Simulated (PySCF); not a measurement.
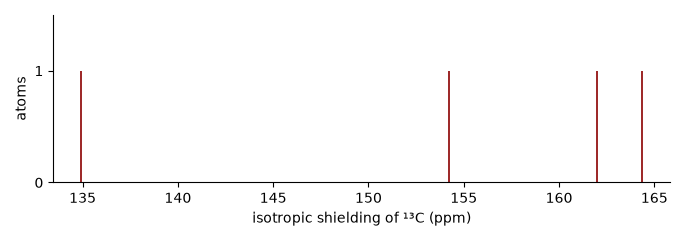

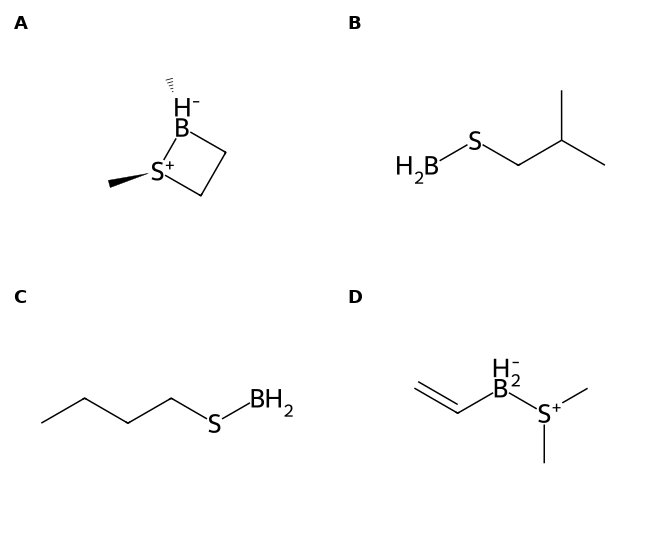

The sticks are computed shieldings of one of the molecules, for one fixed geometry (GFN2-xTB) with near-equal lines merged to their mean. Low shielding means a high chemical shift. Method: GIAO PBE0/pcSseg-1 NMR shielding, non-relativistic, gas phase (PySCF 2.14.0).

Match the spectrum to a structure.

B, `BSCC(C)C`. Its 4 C atoms give lines at 134.9, 154.2, 162.0, 164.4 ppm.

The geometry is semi-empirical. Around B such bond lengths and angles can be off by a tenth of an ångström or more and by several degrees, and values that hang on the shape move with them.

Cost: 4 timed runs behind this (PBE0/pcSseg-1 NMR shielding; inputs of 17 atoms) needed 49 to 66 s of wall time each, on one thread of AMD EPYC. The hosts were shared with other jobs, which can slow a run.
